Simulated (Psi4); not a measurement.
# CH4Se (SMILES C[SeH]), step by step

Wanted: a geometry optimisation (r2SCAN-3c/def2-mTZVPP), then vibrational wavenumbers, then the energy (CCSD(T)/cc-pVDZ) of CH4Se. 

The results are computed with Psi4 1.11.

### 1 The structure to begin with

CH4Se: 6 atoms, total charge 0, spin state singlet. As SMILES, `C[SeH]`. All atoms were displaced at random from a relaxed shape. The run starts from this shape.

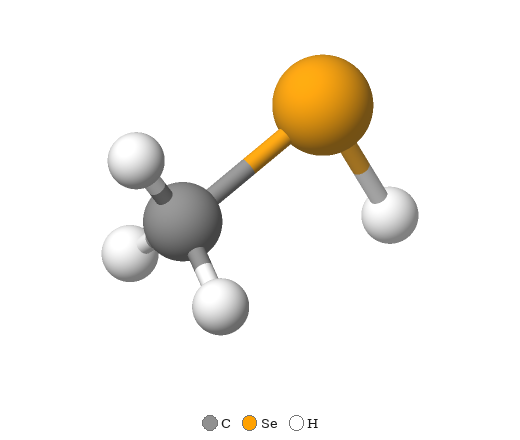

Viewed from a chosen angle; carbon grey, selenium orange, hydrogen white.

### 2 A geometry optimisation at r2SCAN-3c/def2-mTZVPP (density fitting) (run 1)

File job.dat:

```
memory 1600 MB

molecule {
  0 1
  C     -0.28979139    -0.67763500    -0.73543605
  Se     1.80719234     0.30163808     2.16325264
  H     -2.21652402    -0.74689346    -0.41580211
  H      0.56154724    -2.39135581    -1.01823735
  H      0.04339000     0.66082022    -2.32836557
  H      0.22179716     3.08647834     2.43244602
  units au
}

set globals {
  geom_maxiter 60
}

optimize('r2scan-3c')
```

On the command line:

```bash
$ psi4 job.dat job.out -n 1
```

job.out:

```text
[...]
  Running in c1 symmetry.
[...]
  Nuclear repulsion =   99.028107179631078
[...]
  Multiplicity = 1
[...]
  Nalpha       = 22
  Nbeta        = 22
[...]
    Number of basis functions: 75
[...]
   @DF-RKS iter   1: -2441.08491203595941   -1.82443e+00   2.87753e-02 ADIIS/DIIS
[...]
   @DF-RKS iter   7: -2442.02657613099655   -4.54747e-13   1.61704e-09 DIIS
[...]
  @DF-RKS Final Energy: -2442.02657613099655
   => Energetics <=
    Nuclear Repulsion Energy =             99.6568710447423882
    One-Electron Energy =               -3595.9745277566962613
    Two-Electron Energy =                1148.3156366518030609
    DFT Exchange-Correlation Energy =     -94.0277743498968874
    Empirical Dispersion Energy =           0.0032182790516482
    VV10 Nonlocal Energy =                  0.0000000000000000
    Total Energy =                      -2442.0265761309965455
[...]
  -Total Gradient:
     Atom            X                  Y                   Z
    ------   -----------------  -----------------  -----------------
       1        0.000069374471    -0.000000900308     0.000074402971
       2        0.000125299617    -0.000075086921     0.000093122960
       3        0.000094152853     0.000012223902     0.000114616307
       4        0.000042326069    -0.000006901945     0.000047421128
       5        0.000090247761     0.000012098913     0.000115767279
       6        0.000172380059    -0.000078460047     0.000144397542
[...]
```

The script printed:

```text
Optimizer: Optimization complete!
```

Run time: 77 s. Hardware: 1 thread of Intel Xeon Platinum 8259CL at 2.50GHz (Skylake/Cascade Lake), shared host; peak memory 0.87 GiB.

Step by step:

```
step  energy from the first frame kept (eV)  largest force (eV/Å)
   0                                 0.0000                3.6848
   1                                -0.6736                0.7449
   2                                -0.6868                0.7152
   3                                -0.6983                0.0591
   4                                -0.6985                0.0385
   5                                -0.6985                0.0268
   6                                -0.6985                0.0122
```

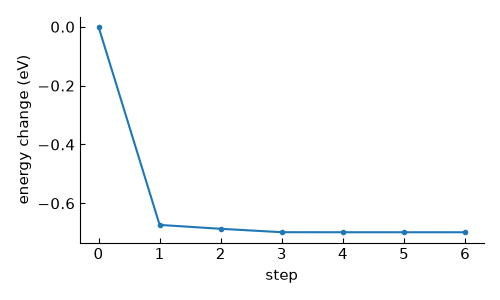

Energy along the run.

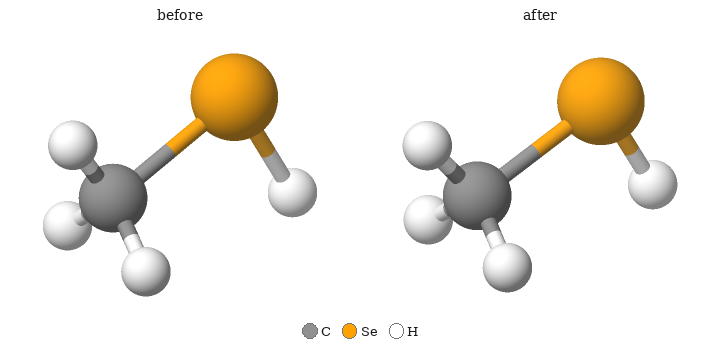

Before and after, at one scale.

After the run. Bond lengths: C1–Se2 1.972 Å, C1–H3 1.089 Å, C1–H4 1.090 Å, C1–H5 1.089 Å, Se2–H6 1.465 Å. Angles: C1–Se2–H6 95.2°, Se2–C1–H3 110.4°, Se2–C1–H4 105.8°, Se2–C1–H5 110.4°, H3–C1–H4 109.5°, H3–C1–H5 111.1°, H4–C1–H5 109.5°.

### 3 Vibrational wavenumbers at r2SCAN-3c/def2-mTZVPP (density fitting) (run 2)

File ch4se.xyz:

```xyz
6
CH4Se
C     -0.057817    -0.440642    -0.431607
Se     0.938042     0.179235     1.153481
H     -1.120093    -0.521027    -0.204715
H      0.340295    -1.428742    -0.664622
H      0.114545     0.228520    -1.273561
H      0.242072     1.465126     1.251532
```

File run.py:

```python
import psi4

psi4.set_memory(1600000000)
psi4.set_num_threads(1)
psi4.core.set_output_file('psi4.out', False)

with open('ch4se.xyz') as f:
    atoms = ''.join(f.readlines()[2:])
molecule = psi4.geometry('0 1\n' + atoms + '')

psi4.set_options({
    't': 400.0,
    'rotational_symmetry_number': 1,
})

result = psi4.frequency("r2scan-3c")
print(f'total energy {result:.8f} hartree = {result * 27.211386:.5f} eV')
```

On the command line:

```bash
$ python run.py
```

psi4.out:

```text
[...]
  Running in c1 symmetry.
[...]
  Nuclear repulsion =   99.656861069058877
[...]
  Multiplicity = 1
[...]
  Nalpha       = 22
  Nbeta        = 22
[...]
    Number of basis functions: 75
[...]
   @DF-RKS iter   1: -2441.16089651642960   -1.82335e+00   2.85257e-02 ADIIS/DIIS
[...]
   @DF-RKS iter  11: -2442.02657470610529   -6.82121e-12   7.33065e-09 DIIS
[...]
  @DF-RKS Final Energy: -2442.02657470610529
   => Energetics <=
    Nuclear Repulsion Energy =             99.6678040400909708
    One-Electron Energy =               -3595.9961681719169064
    Two-Electron Energy =                1148.3269302768865145
    DFT Exchange-Correlation Energy =     -94.0283616199898091
    Empirical Dispersion Energy =           0.0032207688238926
    VV10 Nonlocal Energy =                  0.0000000000000000
    Total Energy =                      -2442.0265747061052934
[...]
  -Total Gradient:
     Atom            X                  Y                   Z
    ------   -----------------  -----------------  -----------------
       1        0.000198135132     0.000563273402    -0.000650386263
       2        0.000142131285    -0.000060026747     0.000075288941
       3        0.000093823698     0.000022347956     0.000100319557
       4        0.000049025583    -0.000024658027     0.000088804375
       5       -0.000052504616    -0.000499896084     0.000887284580
       6        0.000163388345    -0.000138445101     0.000089383828
[...]
  ==> Harmonic Vibrational Analysis <==
[...]
  Freq [cm^-1]                 203.1835            577.8401            723.6637
[...]
  Freq [cm^-1]                 926.6509           1013.7592           1317.8019
[...]
  Freq [cm^-1]                1465.1422           1477.1218           2427.1412
[...]
  Freq [cm^-1]                3057.4119           3164.8249           3170.6926
[...]
```

On the terminal:

```text
Warning: used thermodynamics relations inappropriate for low-frequency modes: ['203.1835' '577.8401']
total energy -2442.02657613 hartree = -66450.92779 eV
```

It took 6.1 min on 1 thread of Intel Xeon Platinum 8259CL at 2.50GHz (Skylake/Cascade Lake), shared host; peak memory 0.89 GiB.

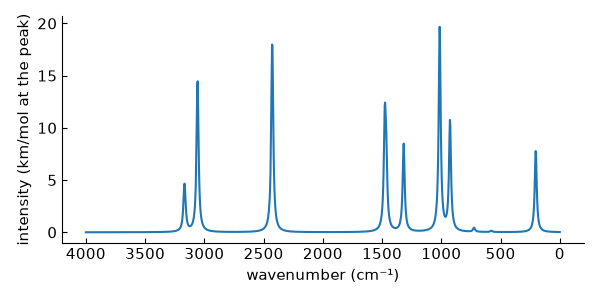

Harmonic infrared spectrum, unscaled, lines broadened by 10 cm⁻¹.

### 4 A single-point energy at CCSD(T)/cc-pVDZ (run 3)

File run.py:

```python
import psi4

psi4.set_memory(1600000000)
psi4.set_num_threads(1)
psi4.set_output_file('run.log', False)

mol = psi4.geometry("""
0 1
C     -0.10925830    -0.83269270    -0.81561902
Se     1.77264247     0.33870506     2.17976318
H     -2.11666900    -0.98459833    -0.38685528
H      0.64306435    -2.69993108    -1.25595356
H      0.21645868     0.43184021    -2.40668149
H      0.45744978     2.76868688     2.36505272
units au
""")

psi4.set_options({
    'scf_type': 'pk',
    'freeze_core': True,
})

energy_value = psi4.energy("ccsd(t)/cc-pVDZ", molecule=mol)
print('E =', round(energy_value, 9))
for k, v in sorted(psi4.core.scalar_variables().items()):
    print(f'{k:45s} {v:18.10f}')
```

On the command line:

```bash
$ python run.py
```

run.log:

```text
[...]
  Running in c1 symmetry.
[...]
  Nuclear repulsion =   99.656861170551110
[...]
  Multiplicity = 1
[...]
  Nalpha       = 22
  Nbeta        = 22
[...]
    Number of basis functions: 61
[...]
   @RHF iter   1: -2439.72617489848653   -2.98387e+00   1.31391e-02 DIIS/ADIIS
[...]
   @RHF iter  11: -2440.00341622313817   -1.81899e-12   5.11369e-09 DIIS
[...]
  @RHF Final Energy: -2440.00341622313817
   => Energetics <=
    Nuclear Repulsion Energy =             99.6568611705511103
    One-Electron Energy =               -3595.4872362161549972
    Two-Electron Energy =                1055.8269588224657127
    Total Energy =                      -2440.0034162231381742
[...]
 Multipole Moments:
 ------------------------------------------------------------------------------------
     Multipole            Electronic (a.u.)      Nuclear  (a.u.)        Total (a.u.)
 ------------------------------------------------------------------------------------
 L = 1.  Multiply by 2.5417464519 to convert [e a0] to [Debye]
 Dipole X            :          4.7783984           -5.1789355           -0.4005371
 Dipole Y            :          1.6023698           -1.5711673            0.0312025
 Dipole Z            :          6.6432824           -7.0840307           -0.4407483
 Magnitude           :                                                    0.5963746
[...]
      * MP2 total energy                      = -2440.290199106058481
[...]
      * CCSD total energy                     = -2440.322621736406290
[...]
      * CCSD(T) total energy                  = -2440.331110538447319
```

Standard output:

```text
E = -2440.331110538
(T) CORRECTION ENERGY                              -0.0084888020
CC D1 DIAGNOSTIC                                    0.0215171718
CC D2 DIAGNOSTIC                                    0.1553758899
CC NEW D1 DIAGNOSTIC                                0.0215171718
CC T1 DIAGNOSTIC                                    0.0064131364
CCSD CORRELATION ENERGY                            -0.3192055133
CCSD DOUBLES ENERGY                                -0.3192055133
CCSD ITERATIONS                                    12.0000000000
CCSD OPPOSITE-SPIN CORRELATION ENERGY              -0.2560155716
CCSD SAME-SPIN CORRELATION ENERGY                  -0.0631899417
CCSD SINGLES ENERGY                                 0.0000000000
CCSD TOTAL ENERGY                               -2440.3226217364
CCSD(T) CORRELATION ENERGY                         -0.3276943153
CCSD(T) TOTAL ENERGY                            -2440.3311105384
CURRENT CORRELATION ENERGY                         -0.3276943153
CURRENT ENERGY                                  -2440.3311105384
CURRENT REFERENCE ENERGY                        -2440.0034162231
DD SOLVATION ENERGY                                 0.0000000000
HF KINETIC ENERGY                                2439.0201949821
HF POTENTIAL ENERGY                             -4879.0236112052
HF TOTAL ENERGY                                 -2440.0034162231
HF VIRIAL RATIO                                     2.0004031214
MP2 CORRELATION ENERGY                             -0.2867828829
MP2 DOUBLES ENERGY                                 -0.2867828829
MP2 OPPOSITE-SPIN CORRELATION ENERGY               -0.2201229056
MP2 SAME-SPIN CORRELATION ENERGY                   -0.0666599773
MP2 SINGLES ENERGY                                 -0.0000000000
MP2 TOTAL ENERGY                                -2440.2901991061
NUCLEAR REPULSION ENERGY                           99.6568611706
ONE-ELECTRON ENERGY                             -3595.4872362162
PCM POLARIZATION ENERGY                             0.0000000000
PE ENERGY                                           0.0000000000
SCF ITERATION ENERGY                            -2440.0034162231
SCF ITERATIONS                                     11.0000000000
SCF TOTAL ENERGY                                -2440.0034162231
TWO-ELECTRON ENERGY                              1055.8269588225
```

Run time: 24 s. Hardware: 1 thread of Intel Xeon Platinum 8259CL at 2.50GHz (Skylake/Cascade Lake), shared host; peak memory 0.41 GiB.

### 5 Results

| quantity | value |
| --- | --- |
| run 1, r2SCAN-3c/def2-mTZVPP: total energy at the end | -2442.02658 Eh |
| run 1, r2SCAN-3c/def2-mTZVPP: dipole moment | 1.59 D |
| run 1, r2SCAN-3c/def2-mTZVPP: HOMO energy | -5.54 eV |
| run 1, r2SCAN-3c/def2-mTZVPP: LUMO energy | -0.33 eV |
| run 1, r2SCAN-3c/def2-mTZVPP: HOMO–LUMO gap | 5.21 eV |
| run 2, r2SCAN-3c/def2-mTZVPP: lowest harmonic wavenumber | 203 cm⁻¹ |
| run 2, r2SCAN-3c/def2-mTZVPP: highest harmonic wavenumber | 3171 cm⁻¹ |
| run 2, r2SCAN-3c/def2-mTZVPP: zero-point energy | 116.8 kJ/mol |
| run 2, r2SCAN-3c/def2-mTZVPP: ideal-gas entropy at 400 K (symmetry number 1 as used) | 68.1 cal/(mol K) |
| run 3, CCSD(T)/cc-pVDZ: total energy | -2440.33111 Eh |
| run 3, CCSD(T)/cc-pVDZ: HOMO energy (Hartree–Fock orbitals) | -9.06 eV |
| run 3, CCSD(T)/cc-pVDZ: LUMO energy (Hartree–Fock orbitals) | 3.80 eV |
| run 3, CCSD(T)/cc-pVDZ: HOMO–LUMO gap (Hartree–Fock orbitals) | 12.86 eV |
| run 3, CCSD(T)/cc-pVDZ: correlation energy (10 core orbitals frozen) | -327.7 mEh |
| run 3, CCSD(T)/cc-pVDZ: (T) correction | -8.49 mEh |
| run 3, CCSD(T)/cc-pVDZ: T1 diagnostic | 0.006 |

In words: The optimisation (run 1, r2SCAN-3c/def2-mTZVPP) took 7 steps and changed the energy by -0.699 eV. All 12 modes (run 2, r2SCAN-3c/def2-mTZVPP) are real, so the shape is a minimum at this level. The triples (run 3, CCSD(T)/cc-pVDZ) make up 2.6 % of the correlation energy.
